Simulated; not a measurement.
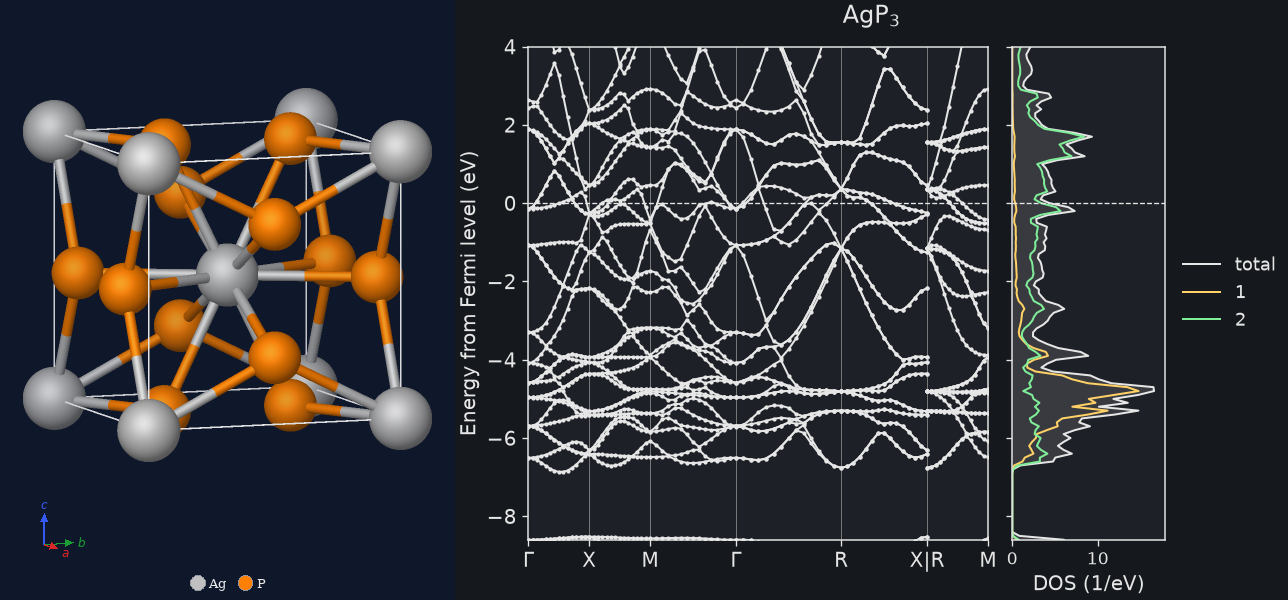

Band structure and density of states, beside the structure. Energies are counted from the Fermi level. The partial curves are projected on Löwdin-orthogonalised atomic shells.

Calculation on AgP$_{3}$, space group Pm-3n, 8 atoms in the cell; a = 5.08 Å, b = 5.08 Å, c = 5.08 Å, α = 90.00°, β = 90.00°, γ = 90.00°.

Computed with an electronic-structure code: DFT PBE, scalar-relativistic, plane waves, PAW, no spin polarisation, 8×8×8 k mesh, 420 eV cutoff, Gaussian smearing of 0.1 eV.

### The numbered curves are projections. Which is which? The candidates: Ag 4d, P 3p.

1 is Ag 4d; 2 is P 3p.

### Does this material conduct, going by its bands?

A metal: 4 bands cross the Fermi level along this path.

The structure is an invented one, so it need not be a known or stable phase.

Cost: the PBE single point behind this (8 atoms in its input) took 48 s on one thread of Intel Xeon 6975P-C (Granite Rapids), with a peak memory of 0.66 GiB. The host was shared, and the program was a development build.
